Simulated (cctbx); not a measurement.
# Structure factors of CaSe: free atoms against the crystal

CaSe (space group Fm3̄m, No. 225), with a = 5.969 Å. Static structure factors of the conventional cell, from a density by PBE in GPAW (a 450 eV cutoff and 6 × 6 × 6 k-points), are set against those of free spherical atoms at the same places. The cell and the atoms were relaxed with PBE first.

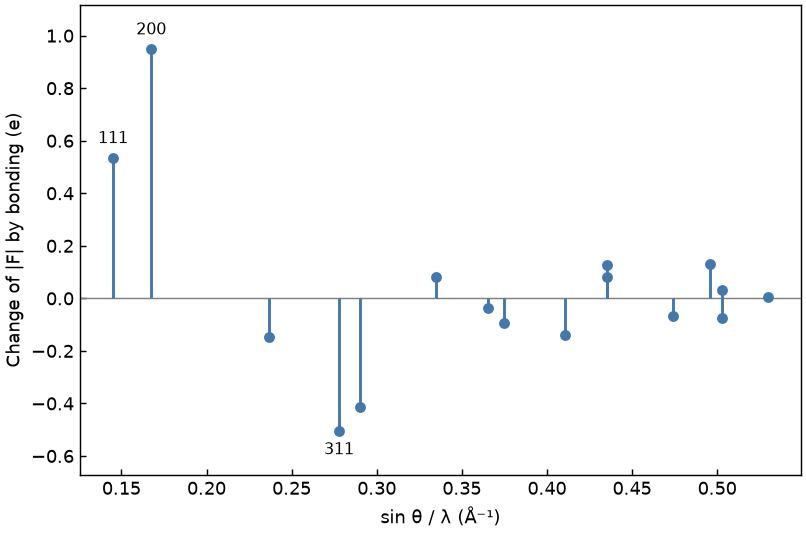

Among the reflections shown the largest change is on 200: |F| goes from 174.44 to 175.39 e, a change of +0.5 %. Past 0.34 Å⁻¹ no reflection shown changes by more than 0.14 e. The outer electrons, which bonding moves, are spread out in space, so they scatter to low angles; the compact cores rule the rest.

Values given without a source come from calculations.

Wall times in the study that this comes from, which may hold more runs than are used here (CaSe), on shared hosts:

| program | run | level | atoms | k-mesh | cutoff | hardware | wall time |
| --- | --- | --- | --- | --- | --- | --- | --- |
| GPAW | SCF and density | PBE | 2 | 6×6×6 | 450 eV | 4 MPI ranks of Intel Xeon Platinum 8488C (Sapphire Rapids) | 4.7 s |
| cctbx | structure factors | – | – | – | – | 1 thread of Intel Xeon Platinum 8488C (Sapphire Rapids) | 0.25 s |

Each time is that of one step. Some steps read the files of earlier runs, which need not all be listed here.
